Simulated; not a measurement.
# ZrTlS2: one candidate structure, part 3 of 4

Aim: relax ZrTlS2 from this start, chalcopyrite type (I-42d, No. 122), and see where it ends.

DFT PBE, scalar-relativistic, plane waves, PAW.

## (4) The relaxation

input.yaml

```yaml
crystal:
  lattice:
    - [-3.305494089, 3.305494089, 5.9351567576]
    - [3.305494089, -3.305494089, 5.9351567576]
    - [3.305494089, 3.305494089, -5.9351567576]
  atoms:
    - { symbol: Zr, position: [0.5, 0.5, 0.0] }
    - { symbol: Zr, position: [0.25, 0.75, 0.5] }
    - { symbol: Tl, position: [0.0, 0.0, 0.0] }
    - { symbol: Tl, position: [0.75, 0.25, 0.5] }
    - { symbol: S, position: [0.375, 0.4707512593, 0.5957512593] }
    - { symbol: S, position: [0.5292487407, 0.125, 0.9042487407] }
    - { symbol: S, position: [0.875, 0.7792487407, 0.4042487407] }
    - { symbol: S, position: [0.2207512593, 0.625, 0.0957512593] }
basis:
  ecutwfc: 420
kpoints:
  mp_grid: { grid: [8, 8, 8] }
hamiltonian:
  xc: pbe
scf:
  occupations: { method: gaussian, width: 0.1 }
output:
  forces: true
  stress: true
  eigenvalues: true
relax:
  adjacent_minimum: "off"
  f_tol: 0.01
  max_steps: 80
  cell: { stress_tol: 0.05 }
```

The run is started by

```console
dft run input.yaml --threads 1 --pin off --max-ram 2560MiB --backend cpu --events-out ev --progress --plain --runs-dir out
```

Standard output:

```text
Warning: RAYON_NUM_THREADS=1 ignored (pool sized by the plan → 1); use --threads N
Engine: dft, aarch64-unknown-linux-gnu
Pseudopotentials: kind: paw
Pseudopotential: Zr, paw, valence charge 12, recommended cutoff 420 eV (normal), Zr.paw
Pseudopotential: Tl, paw, valence charge 13, recommended cutoff 420 eV (normal), Tl.paw
Pseudopotential: S, paw, valence charge 6, recommended cutoff 420 eV (normal), S.paw
Functional definition: PBE
  parameter kappa = 0.804
  parameter beta = 0.06672455060314922
  exchange = pbe_x(kappa = kappa, mu = beta*pi^2/3)
  correlation = pbe_c(beta = beta)
Crystal: 8 atoms, lattice volume = 259.397 Å³
Basis set: ecut = 420 eV, 5059 PW (Γ), exchange–correlation on 108×108×108 points (8 copies of the dense FFT grid, shifted against one another)
Bands: 45, of which v1, the nominal top of the filled ones, is band 37 counted from 1 (36 counted from 0)
Symmetry: 8 space group operations
Space group: I-42d (ITA 122), of the structure as read, at distance tolerance 6.4e-5 Å
k-points: 59 of 512 (time reversal used)
Non-local potential: Zr, projectors of the file, l = 0: 3, l = 1: 2, l = 2: 2, l = 3: 2
Non-local potential: Tl, projectors of the file, l = 0: 2, l = 1: 2, l = 2: 2, l = 3: 1
Non-local potential: S, projectors of the file, l = 0: 2, l = 1: 2, l = 2: 2
PAW form: soft (Blöchl's): semilocal exchange-correlation on the pseudo side does not see the compensation charge
PAW one-centre angular grid: Zr, 590 points (default); XC on 64 Gauss nodes
PAW one-centre angular grid: Tl, 590 points (default); XC on 64 Gauss nodes
PAW one-centre angular grid: S, 110 points (default); XC on 64 Gauss nodes
Initial density: superposition of atomic densities (neutral atoms: chi_scale 0, normalization atom), corrected by the library's trained network
Initial wavefunctions: pseudopotential atomic-orbital guess
Functional: x = pbe(κ = 0.804, μ = 0.2195149727645171), c = pbe(β = 0.06672455060314922)
SCF iter   1: F=—  HF=-34871.069037 eV  |F-HF|=—  |Δ(HF+E_count)|=         —  Δρ=3.33e-3  dr2=3.50e-2  ethr=1.77e-3  ⟨swp⟩=6.1  Hψ=10550  notcnv=0
preconditioner: auto → LDOS  [metal: Δε(μ)=0.033 eV  Ē_g=9.111 eV  σ=0.100 eV  W_gap=0.18  n_scr=60 (ndim 8)  ℏωp=17.6 eV  f_vac=0.042  D(μ)=6.95/eV (n_scr^D=60)  β→1.0]
SCF iter   2: F=—  HF=-34871.070132 eV  |F-HF|=—  |Δ(HF+E_count)|=   1.09e-3  Δρ=1.11e-3  dr2=4.06e-3  ethr=4.74e-5  ⟨swp⟩=2.0  Hψ=4886  notcnv=0
SCF iter   3: F=—  HF=-34871.070247 eV  |F-HF|=—  |Δ(HF+E_count)|=   1.15e-4  Δρ=6.17e-4  dr2=1.67e-3  ethr=5.49e-6  ⟨swp⟩=2.0  Hψ=4527  notcnv=0
SCF iter   4: F=—  HF=-34871.069917 eV  |F-HF|=—  |Δ(HF+E_count)|=   3.30e-4  Δρ=1.05e-4  dr2=3.46e-5  ethr=2.26e-6  ⟨swp⟩=2.0  Hψ=4284  notcnv=0
SCF iter   5: F=—  HF=-34871.069795 eV  |F-HF|=—  |Δ(HF+E_count)|=   1.21e-4  Δρ=3.68e-5  dr2=5.31e-6  ethr=4.67e-8  ⟨swp⟩=2.5  Hψ=4789  notcnv=0
SCF iter   6: F=—  HF=-34871.069795 eV  |F-HF|=—  |Δ(HF+E_count)|=   2.10e-7  Δρ=1.14e-5  dr2=6.87e-7  ethr=7.17e-9  ⟨swp⟩=2.0  Hψ=4305  notcnv=0
SCF iter   7: F=-34871.069795 eV  HF=-34871.069795 eV  |F-HF|=5.12e-8  |Δ(HF+E_count)|=   8.11e-8  Δρ=3.78e-6  dr2=8.21e-8  ethr=1.35e-10  ⟨swp⟩=10.1  Hψ=11098  notcnv=0
SCF 1 converged in 7 iterations: F = -34871.069795 eV  dr2 = 8.21e-8
relax step   1: F+E_penalty+E_count = -34871.06979500 eV  Δ(F+E_penalty+E_count) = +0.000e0 eV  max|allowed force component| = 1.622e-2 eV/Å  Δτ_max = 0.0000 Å  P = +0.232 GPa  Ω = 259.397 Å³  (7 SCF iters, dr2 threshold 1.00e-7 eV, accepted)
Crystal: 8 atoms, lattice volume = 260.854 Å³
Basis set: ecut = 420 eV, 5107 PW (Γ), exchange–correlation on 108×108×108 points (8 copies of the dense FFT grid, shifted against one another)
Initial density: handed on by an earlier stage of this run
Initial wavefunctions: those handed on with the density
iter 1 solved again at ethr=6.23e-7 eV; its pass at ethr=3.10e-3 eV (dr2=4.61e-4 eV) is discarded
SCF iter   1: F=—  HF=-34871.073647 eV  |F-HF|=—  |Δ(HF+E_count)|=         —  Δρ=3.31e-4  dr2=4.60e-4  ethr=6.23e-7  ⟨swp⟩=2.0  Hψ=14610  notcnv=0
preconditioner: auto → LDOS  [metal: Δε(μ)=0.019 eV  Ē_g=9.134 eV  σ=0.100 eV  W_gap=0.11  n_scr=60 (ndim 8)  ℏωp=17.5 eV  f_vac=0.042  D(μ)=6.96/eV (n_scr^D=60)  β→1.0]
SCF iter   2: F=—  HF=-34871.073615 eV  |F-HF|=—  |Δ(HF+E_count)|=   3.17e-5  Δρ=1.20e-4  dr2=5.32e-5  ethr=6.21e-7  ⟨swp⟩=2.0  Hψ=3552  notcnv=0
SCF iter   3: F=—  HF=-34871.073463 eV  |F-HF|=—  |Δ(HF+E_count)|=   1.52e-4  Δρ=7.69e-5  dr2=3.39e-5  ethr=7.19e-8  ⟨swp⟩=2.0  Hψ=4379  notcnv=0
SCF iter   4: F=—  HF=-34871.073457 eV  |F-HF|=—  |Δ(HF+E_count)|=   5.56e-6  Δρ=1.87e-5  dr2=1.80e-6  ethr=4.59e-8  ⟨swp⟩=2.0  Hψ=3544  notcnv=0
SCF iter   5: F=-34871.073457 eV  HF=-34871.073457 eV  |F-HF|=2.82e-8  |Δ(HF+E_count)|=   7.03e-8  Δρ=4.89e-6  dr2=1.07e-7  ethr=3.83e-10  ⟨swp⟩=3.5  Hψ=11774  notcnv=0
SCF 2 converged in 5 iterations: F = -34871.073457 eV  dr2 = 1.07e-7
relax step   2: F+E_penalty+E_count = -34871.07345731 eV  Δ(F+E_penalty+E_count) = -3.662e-3 eV  max|allowed force component| = 2.206e-2 eV/Å  Δτ_max = 0.0034 Å  P = +0.029 GPa  Ω = 260.854 Å³  energy of the carried Pulay correction = -1.513e-4 eV  (5 SCF iters, dr2 threshold 2.83e-7 eV, accepted)
Crystal: 8 atoms, lattice volume = 261.934 Å³
Basis set: ecut = 420 eV, 5123 PW (Γ), exchange–correlation on 108×108×108 points (8 copies of the dense FFT grid, shifted against one another)
iter 1 solved again at ethr=5.67e-7 eV; its pass at ethr=3.10e-3 eV (dr2=4.19e-4 eV) is discarded
SCF iter   1: F=—  HF=-34871.076379 eV  |F-HF|=—  |Δ(HF+E_count)|=         —  Δρ=4.70e-4  dr2=3.96e-4  ethr=5.67e-7  ⟨swp⟩=2.6  Hψ=14736  notcnv=0
preconditioner: auto → LDOS  [metal: Δε(μ)=0.014 eV  Ē_g=9.132 eV  σ=0.100 eV  W_gap=0.08  n_scr=60 (ndim 8)  ℏωp=17.5 eV  f_vac=0.042  D(μ)=7.25/eV (n_scr^D=60)  β→1.0]
SCF iter   2: F=—  HF=-34871.076544 eV  |F-HF|=—  |Δ(HF+E_count)|=   1.65e-4  Δρ=9.99e-5  dr2=3.89e-5  ethr=5.36e-7  ⟨swp⟩=2.0  Hψ=3546  notcnv=0
SCF iter   3: F=—  HF=-34871.076412 eV  |F-HF|=—  |Δ(HF+E_count)|=   1.32e-4  Δρ=3.84e-5  dr2=5.83e-6  ethr=5.25e-8  ⟨swp⟩=2.7  Hψ=4958  notcnv=0
SCF iter   4: F=—  HF=-34871.076414 eV  |F-HF|=—  |Δ(HF+E_count)|=   1.90e-6  Δρ=2.13e-5  dr2=1.93e-6  ethr=7.87e-9  ⟨swp⟩=2.1  Hψ=4167  notcnv=0
SCF iter   5: F=—  HF=-34871.076413 eV  |F-HF|=—  |Δ(HF+E_count)|=   4.28e-7  Δρ=6.08e-6  dr2=1.95e-7  ethr=2.61e-9  ⟨swp⟩=2.0  Hψ=4134  notcnv=0
SCF iter   6: F=-34871.076413 eV  HF=-34871.076413 eV  |F-HF|=4.58e-9  |Δ(HF+E_count)|=   9.94e-9  Δρ=1.54e-6  dr2=1.14e-8  ethr=5.84e-11  ⟨swp⟩=5.7  Hψ=9689  notcnv=0
SCF 3 converged in 6 iterations: F = -34871.076413 eV  dr2 = 1.14e-8
relax step   3: F+E_penalty+E_count = -34871.07641327 eV  Δ(F+E_penalty+E_count) = -2.956e-3 eV  max|allowed force component| = 1.463e-3 eV/Å  Δτ_max = 0.0054 Å  P = -0.069 GPa  Ω = 261.934 Å³  energy of the carried Pulay correction = -2.628e-4 eV  (6 SCF iters, dr2 threshold 4.32e-8 eV, accepted)
Crystal: 8 atoms, lattice volume = 261.604 Å³
Basis set: ecut = 420 eV, 5187 PW (Γ), exchange–correlation on 108×108×108 points (8 copies of the dense FFT grid, shifted against one another)
iter 1 solved again at ethr=5.20e-7 eV; its pass at ethr=3.10e-3 eV (dr2=3.85e-4 eV) is discarded
SCF iter   1: F=—  HF=-34871.077053 eV  |F-HF|=—  |Δ(HF+E_count)|=         —  Δρ=2.31e-4  dr2=9.68e-5  ethr=5.20e-7  ⟨swp⟩=3.0  Hψ=14014  notcnv=0
preconditioner: auto → LDOS  [metal: Δε(μ)=0.010 eV  Ē_g=9.134 eV  σ=0.100 eV  W_gap=0.06  n_scr=60 (ndim 8)  ℏωp=17.5 eV  f_vac=0.039  D(μ)=7.39/eV (n_scr^D=60)  β→1.0]
SCF iter   2: F=—  HF=-34871.077077 eV  |F-HF|=—  |Δ(HF+E_count)|=   2.34e-5  Δρ=6.05e-5  dr2=1.23e-5  ethr=1.31e-7  ⟨swp⟩=2.1  Hψ=4349  notcnv=0
SCF iter   3: F=—  HF=-34871.076938 eV  |F-HF|=—  |Δ(HF+E_count)|=   1.39e-4  Δρ=3.29e-5  dr2=3.45e-6  ethr=1.66e-8  ⟨swp⟩=2.0  Hψ=4385  notcnv=0
SCF iter   4: F=—  HF=-34871.076938 eV  |F-HF|=—  |Δ(HF+E_count)|=   2.88e-7  Δρ=6.88e-6  dr2=2.11e-7  ethr=4.67e-9  ⟨swp⟩=2.0  Hψ=4374  notcnv=0
SCF iter   5: F=-34871.076938 eV  HF=-34871.076938 eV  |F-HF|=3.15e-9  |Δ(HF+E_count)|=   6.74e-8  Δρ=1.97e-6  dr2=1.31e-8  ethr=4.70e-11  ⟨swp⟩=5.2  Hψ=10001  notcnv=0
SCF 4 converged in 5 iterations: F = -34871.076938 eV  dr2 = 1.31e-8
relax step   4: F+E_penalty+E_count = -34871.07693791 eV  Δ(F+E_penalty+E_count) = -5.246e-4 eV  max|allowed force component| = 2.195e-3 eV/Å  Δτ_max = 0.0026 Å  P = -0.045 GPa  Ω = 261.604 Å³  energy of the carried Pulay correction = -2.288e-4 eV  (5 SCF iters, dr2 threshold 3.48e-8 eV, accepted)
Crystal: 8 atoms, lattice volume = 261.055 Å³
Basis set: ecut = 420 eV, 5179 PW (Γ), exchange–correlation on 108×108×108 points (8 copies of the dense FFT grid, shifted against one another)
iter 1 solved again at ethr=1.52e-7 eV; its pass at ethr=3.10e-3 eV (dr2=1.13e-4 eV) is discarded
SCF iter   1: F=—  HF=-34871.077288 eV  |F-HF|=—  |Δ(HF+E_count)|=         —  Δρ=1.62e-4  dr2=5.36e-5  ethr=1.52e-7  ⟨swp⟩=3.0  Hψ=14349  notcnv=0
preconditioner: auto → LDOS  [metal: Δε(μ)=0.008 eV  Ē_g=9.136 eV  σ=0.100 eV  W_gap=0.05  n_scr=60 (ndim 8)  ℏωp=17.5 eV  f_vac=0.038  D(μ)=7.47/eV (n_scr^D=60)  β→1.0]
SCF iter   2: F=—  HF=-34871.077284 eV  |F-HF|=—  |Δ(HF+E_count)|=   4.60e-6  Δρ=4.77e-5  dr2=6.98e-6  ethr=7.24e-8  ⟨swp⟩=2.0  Hψ=4369  notcnv=0
SCF iter   3: F=—  HF=-34871.077135 eV  |F-HF|=—  |Δ(HF+E_count)|=   1.49e-4  Δρ=2.25e-5  dr2=1.62e-6  ethr=9.43e-9  ⟨swp⟩=2.0  Hψ=4378  notcnv=0
SCF iter   4: F=—  HF=-34871.077135 eV  |F-HF|=—  |Δ(HF+E_count)|=   3.59e-8  Δρ=7.96e-6  dr2=1.93e-7  ethr=2.19e-9  ⟨swp⟩=2.1  Hψ=4323  notcnv=0
SCF iter   5: F=—  HF=-34871.077135 eV  |F-HF|=—  |Δ(HF+E_count)|=   8.14e-9  Δρ=2.37e-6  dr2=2.21e-8  ethr=2.61e-10  ⟨swp⟩=2.0  Hψ=4337  notcnv=0
SCF iter   6: F=-34871.077135 eV  HF=-34871.077135 eV  |F-HF|=8.80e-10  |Δ(HF+E_count)|=  2.40e-10  Δρ=5.81e-7  dr2=1.68e-9  ethr=1.09e-11  ⟨swp⟩=4.1  Hψ=9004  notcnv=0
SCF 5 converged in 6 iterations: F = -34871.077135 eV  dr2 = 1.68e-9
relax step   5: F+E_penalty+E_count = -34871.07713471 eV  Δ(F+E_penalty+E_count) = -1.968e-4 eV  max|allowed force component| = 6.534e-4 eV/Å  Δτ_max = 0.0037 Å  P = -0.001 GPa  Ω = 261.055 Å³  energy of the carried Pulay correction = -1.721e-4 eV  (6 SCF iters, dr2 threshold 8.10e-9 eV, accepted)
Initial wavefunctions: pseudopotential atomic-orbital guess (no wavefunctions were taken with the density)
iter 1 solved again at ethr=2.05e-8 eV; its pass at ethr=3.10e-3 eV (dr2=1.51e-5 eV) is discarded
SCF iter   1: F=—  HF=-34871.077478 eV  |F-HF|=—  |Δ(HF+E_count)|=         —  Δρ=2.70e-5  dr2=2.12e-7  ethr=2.05e-8  ⟨swp⟩=4.7  Hψ=19025  notcnv=0
preconditioner: auto → LDOS  [metal: Δε(μ)=0.008 eV  Ē_g=9.135 eV  σ=0.100 eV  W_gap=0.05  n_scr=60 (ndim 8)  ℏωp=17.5 eV  f_vac=0.038  D(μ)=7.46/eV (n_scr^D=60)  β→1.0]
SCF iter   2: F=—  HF=-34871.077341 eV  |F-HF|=—  |Δ(HF+E_count)|=   1.38e-4  Δρ=3.04e-6  dr2=1.64e-8  ethr=2.87e-10  ⟨swp⟩=2.0  Hψ=4858  notcnv=0
SCF iter   3: F=—  HF=-34871.077341 eV  |F-HF|=—  |Δ(HF+E_count)|=   5.18e-9  Δρ=1.18e-6  dr2=3.31e-9  ethr=2.22e-11  ⟨swp⟩=2.0  Hψ=4838  notcnv=0
SCF iter   4: F=-34871.077341 eV  HF=-34871.077341 eV  |F-HF|=2.91e-11  |Δ(HF+E_count)|=  6.04e-10  Δρ=2.01e-7  dr2=7.83e-11  ethr=1.00e-12  ⟨swp⟩=4.7  Hψ=12142  notcnv=0
SCF 6 converged in 4 iterations: F = -34871.077341 eV  dr2 = 7.83e-11
relax step   6: F+E_penalty+E_count = -34871.07734063 eV  Δ(F+E_penalty+E_count) = -2.059e-4 eV  max|allowed force component| = 6.367e-4 eV/Å  Δτ_max = 0.0000 Å  P = -0.001 GPa  Ω = 261.055 Å³  stress off target by 6.68e-3 GPa  SCF on the basis re-selected at this cell (its energy is not comparable with the rows above)  (4 SCF iters)
basis re-selected at this cell: Δ(F+E_penalty+E_count) = -2.059e-4 eV, ΔP = -0.000 GPa vs the last step (what re-selecting the basis moved, of the pressure what is left beyond the Pulay correction that the steps carried, after the strain that the cell walked since its last selection, with what the two solves' SCF thresholds leave and, on support functions, any second-order correction that the steps lacked; it is no measure of the basis error at this ecutwfc). This SCF's stress stands 6.68e-3 GPa from its target on what of the cell is left free (relax.cell.stress_tol is 5.00e-2 GPa) and its largest allowed force component is 6.37e-4 eV/Å (relax.f_tol is 1.00e-2 eV/Å): within both
SCF converged after 4 iterations
Free energy (F): -34871.077341 eV
Harris-Foulkes:  -34871.077341 eV  (|F-HF|=2.91e-11)
Internal energy: -34871.040027 eV  (E = F + TS)
E sigma→0 (E₀):  -34871.058684 eV
Entropy (-TS):   -0.037313 eV (-4.664 meV/atom)
Fermi energy:    6.448129 eV
--- Per-component energies (eV) ---
  E_band       = -536.049996
  E_kinetic    = 1755.304522
  E_local      = -5068.828335  (includes V_loc(G=0)·N_el)
  E_nonlocal   = 908.585985
  E_hartree    = 1800.764701
  E_xc         = -1172.393605
  E_vxc        = -1013.542505  (∫ρ·V_xc dr)
  E_paw        = -28633.332422  (= ΣΔE_a)
  E_vpaw       = -719.099525  (= ΣTr[D̂ρ^β])
  E_aug_tail   = 0.000120  (compensation charges beyond the density's cutoff)
  E_ewald      = -4461.140994
  E_smearing   = -0.037313  (= −TS)
  E_closure    = 0.000000  (closes the sum)
  Σ components = -34871.077341   (vs F -34871.077341, Δ=0.00e0)
--- Forces (eV/Å), atoms counted from 1 ---
  atom   1  Zr    -0.00000000     0.00000000    -0.00000000
  atom   2  Zr     0.00000000    -0.00000000     0.00000000
  atom   3  Tl     0.00000000     0.00000000    -0.00000000
  atom   4  Tl     0.00000000    -0.00000000    -0.00000000
  atom   5  S     -0.00063666    -0.00000000    -0.00000000
  atom   6  S     -0.00000000     0.00063666     0.00000000
  atom   7  S      0.00063666     0.00000000     0.00000000
  atom   8  S      0.00000000    -0.00063666     0.00000000
  max |Σ_I F_I| component: 8.67e-18 eV/Å
--- Stress (GPa, compression-positive) ---
        0.002166      -0.000000       0.000000
       -0.000000       0.002166       0.000000
        0.000000       0.000000      -0.006676
  P = ⅓ Tr σ = -0.0008 GPa (-0.008 kbar)
--- Band table (eV; the first three rows and the last of 59) ---
  k-point 0: bands = ["-43.7457", "-43.7437", "-21.8745", "-21.8745", "-21.8633", "-21.8462", "-21.8462", "-21.8228", "-7.3606", "-6.8780", "-6.8687", "-6.8687", "-5.6482", "-5.6482", "-5.6455", "-5.6310", "-5.6283", "-5.6139", "-5.6095", "-5.5743", "-5.5743", "-5.5363", "-0.2945", "0.0786", "1.2336", "1.7972", "1.8263", "1.8263", "1.9508", "2.3396", "2.3757", "2.3757", "2.8498", "3.0633", "3.0633", "3.5351", "5.7373", "6.6700", "6.7094", "6.7094", "7.0102", "7.8295", "7.9977", "8.1456", "8.1456"]
  k-point 1: bands = ["-43.7456", "-43.7437", "-21.8744", "-21.8734", "-21.8647", "-21.8473", "-21.8443", "-21.8233", "-7.3360", "-6.8916", "-6.8733", "-6.8730", "-5.6506", "-5.6485", "-5.6435", "-5.6301", "-5.6262", "-5.6150", "-5.6097", "-5.5774", "-5.5748", "-5.5372", "-0.3243", "0.0881", "1.2464", "1.7529", "1.8340", "1.8439", "1.9393", "2.2434", "2.3054", "2.4469", "2.5856", "3.1124", "3.5196", "3.5367", "5.8817", "6.6009", "6.6819", "6.7476", "7.1723", "7.7620", "7.8625", "8.0979", "8.2762"]
  k-point 2: bands = ["-43.7454", "-43.7440", "-21.8743", "-21.8705", "-21.8676", "-21.8504", "-21.8400", "-21.8248", "-7.2710", "-6.9455", "-6.8818", "-6.8707", "-5.6521", "-5.6473", "-5.6409", "-5.6268", "-5.6248", "-5.6164", "-5.6095", "-5.5846", "-5.5758", "-5.5418", "-0.3719", "0.0570", "1.2669", "1.6426", "1.8319", "1.8342", "1.8965", "2.1324", "2.3000", "2.5675", "2.6121", "3.1438", "3.5044", "3.8810", "6.2558", "6.5002", "6.7394", "6.7488", "7.4404", "7.6874", "7.8273", "7.9410", "8.2231"]
  k-point 58: bands = ["-43.7447", "-43.7447", "-21.8770", "-21.8770", "-21.8436", "-21.8436", "-21.8431", "-21.8431", "-7.1121", "-7.1121", "-6.8660", "-6.8660", "-5.6376", "-5.6376", "-5.6156", "-5.6156", "-5.6140", "-5.6140", "-5.6125", "-5.6125", "-5.5902", "-5.5902", "-0.3389", "-0.3389", "1.3478", "1.3478", "1.9036", "1.9036", "2.2333", "2.2333", "2.8832", "2.8832", "3.0165", "3.0165", "3.1528", "3.1528", "6.5952", "6.5952", "7.0220", "7.0220", "7.3395", "7.3395", "7.8399", "7.8399", "8.2917"]
--- Relaxed structure (5 steps of the walk, 5 accepted, 1 SCFs on fresh bases) ---
  F+E_penalty+E_count = -34871.07734063 eV   max|allowed force component| = 6.367e-4 eV/Å   (the final SCF, on the basis selected at the relaxed cell)
  cell:  # Å, volume = 261.0554 Å³
    - [-3.352100869558416, 3.352100869558416, 5.8081597890156145]
    - [3.352100869558416, -3.352100869558416, 5.8081597890156145]
    - [3.352100869558416, 3.352100869558416, -5.8081597890156145]
  atoms:
    - { symbol: Zr, position: [0.5, 0.5, -1.6400001683462932e-20] }
    - { symbol: Zr, position: [0.24999999999999997, 0.7500000000000001, 0.5000000000000001] }
    - { symbol: Tl, position: [-8.200000841731716e-21, -8.200000841731161e-21, -1.6400001683462842e-20] }
    - { symbol: Tl, position: [0.7500000000000001, 0.24999999999999997, 0.5000000000000001] }
    - { symbol: S, position: [0.375, 0.4711417657524559, 0.5961417657524559] }
    - { symbol: S, position: [0.5288582342475443, 0.12500000000000008, 0.9038582342475443] }
    - { symbol: S, position: [0.8750000000000002, 0.7788582342475443, 0.4038582342475441] }
    - { symbol: S, position: [0.22114176575245592, 0.625, 0.09614176575245598] }
```

Wall time 7.8 min (1 thread of Arm Neoverse V1, shared host); peak memory 0.81 GiB.

Relaxation path:

| step | energy from step 1 (eV/cell) | largest force component (eV/Å) | pressure (GPa) | volume (Å³) |
| --- | --- | --- | --- | --- |
| 1 | 0.0000 | 0.0162 | 0.23 | 259.40 |
| 2 | -0.0037 | 0.0221 | 0.03 | 260.85 |
| 3 | -0.0066 | 0.0015 | -0.07 | 261.93 |
| 4 | -0.0071 | 0.0022 | -0.04 | 261.60 |
| 5 | -0.0073 | 0.0007 | 0.00 | 261.06 |
| 6 | -0.0075 | 0.0006 | 0.00 | 261.06 |

Step 1 is the start. Step 6 repeats the geometry before it on a plane-wave basis chosen anew for that cell, so its energy need not be comparable with the rows above.

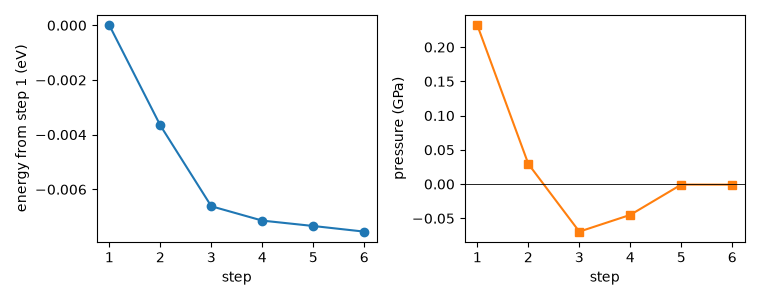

Energy and pressure along the relaxation.

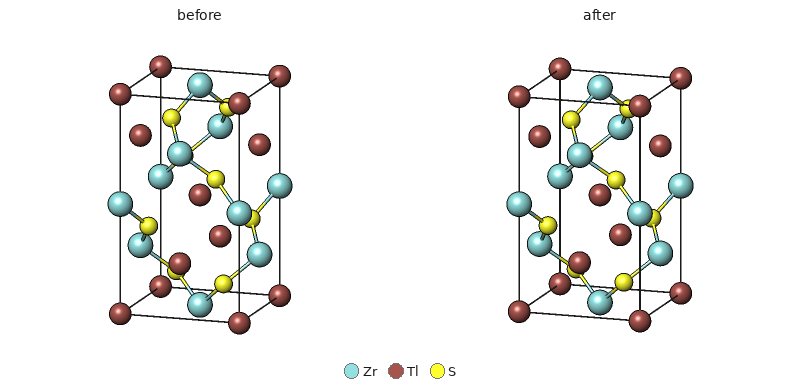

The structure before (left) and after (right) the relaxation, drawn at the same scale.

Lengths and angles in the start's conventional setting:

|  | before | after | change |
| --- | --- | --- | --- |
| a (Å) | 6.611 | 6.704 | +1.4 % |
| b (Å) | 6.611 | 6.704 | +1.4 % |
| c (Å) | 11.870 | 11.616 | -2.1 % |
| volume (Å³/atom) | 32.42 | 32.63 | +0.6 % |
| shortest distance (Å) | 2.444 | 2.446 | +0.1 % |
| space group (0.01 Å) | I-42d | I-42d | same |

The run keeps the 8 symmetry operations of the start, so it could not have lowered the symmetry.

(Continued in part 4 of 4.)
